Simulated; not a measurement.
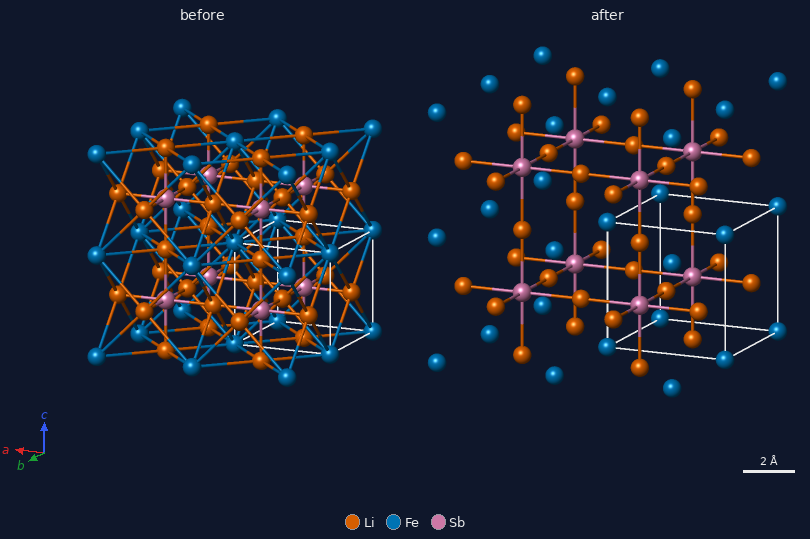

The structure of a crystal of Li3FeSb (built on the cubic perovskite type) (coarse preliminary run) before (left) and after (right) a relaxation, at one scale.

The picture is a ball-and-stick view of the cell of the calculation, repeated 2 × 2 × 2 with one cell outlined, seen from a free direction.

Case: cubic perovskite type (Pm-3m, No. 221).

The calculation used DFT PBE, scalar-relativistic, plane waves, PAW. Set-up: plane-wave cutoff 420 eV; k-point mesh 4 × 4 × 4; occupations gaussian; smearing width 0.1 eV; collinear spin; cell and atoms relaxed; force threshold 0.04 eV/Å; at most 70 steps.

What changed between the two?

The atoms keep their places relative to the cell (all moves are under 0.005 Å). Cell: a = b = c 4.145 → 5.116 Å (+23.4 %). Volume +88.1 %. Some distances before and after: Fe–Li 2.931 → 3.618 Å, Li–Sb 2.072 → 2.558 Å. The space group stays Pm-3m (No. 221). The energy falls by 765 meV per atom in 6 accepted moves (8 points after the start). All forces vanish by symmetry, so only the cell relaxes. Pressure: 29.84 GPa at the start and 0.18 GPa at the end. The SCF was repeated twice at an unchanged geometry on a basis and grid sized afresh for the cell, which shifted the energy by 57.3 meV per atom at most. The run may lie on a higher electronic state than the lowest, so the end point isn't shown to be the ground-state structure.

Limits of the set-up: the k-point mesh may be coarse for a cell with partly filled bands.

The PBE cell relaxation behind this (5 atoms in its input) needed 62 s of wall time on one thread of Arm Neoverse V1, with a peak memory of 0.46 GiB. Launch command: `dft run input.yaml --threads 1 --pin off --max-ram 2560MiB --backend cpu --events-out ev --progress --plain --runs-dir out`. The host was shared, so the time is rough. The program was a development build.
